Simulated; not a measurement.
# Short-range order in 93SiO₂–7P₂O₅ (mol %) glass

A 93SiO₂–7P₂O₅ (mol %) glass at 2.23 g/cm³. 92 atoms were melted at 5000 K with the pair potential of Pedone and co-workers (2006) and cooled to 300 K at 50 K/ps, and the energy was minimised. The density is an input, not a result. g(r) compares the number of pairs at each distance with that of a uniform spread of atoms, here smoothed by 0.09 Å. Other pairs aren't drawn.

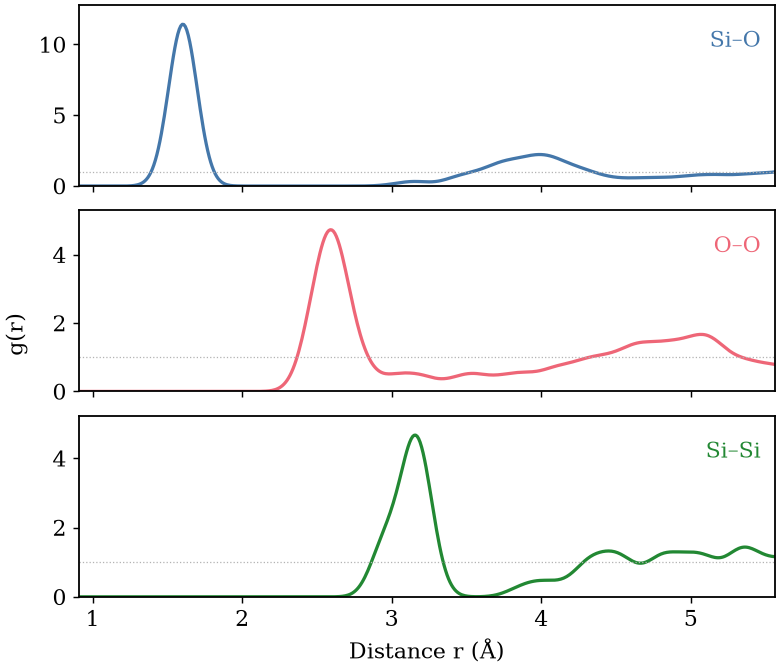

The Si–O bonds average 1.61 Å, with a spread of 0.03 Å, and no Si–O pair lies between 1.70 and 3.00 Å, so neighbours can be counted without a choice of cutoff: every Si atom has four. Beyond 5.6 Å, half the width of the box, the cell's own copies would show.

Unless a measurement is named, the values are calculated.

Cost of the run (SCF, PBE, Si13P2O31, 92 atoms, k-mesh 1×1×1, cutoff 420 eV): 12 s of wall time on 4 threads of Arm Neoverse V1, shared host.
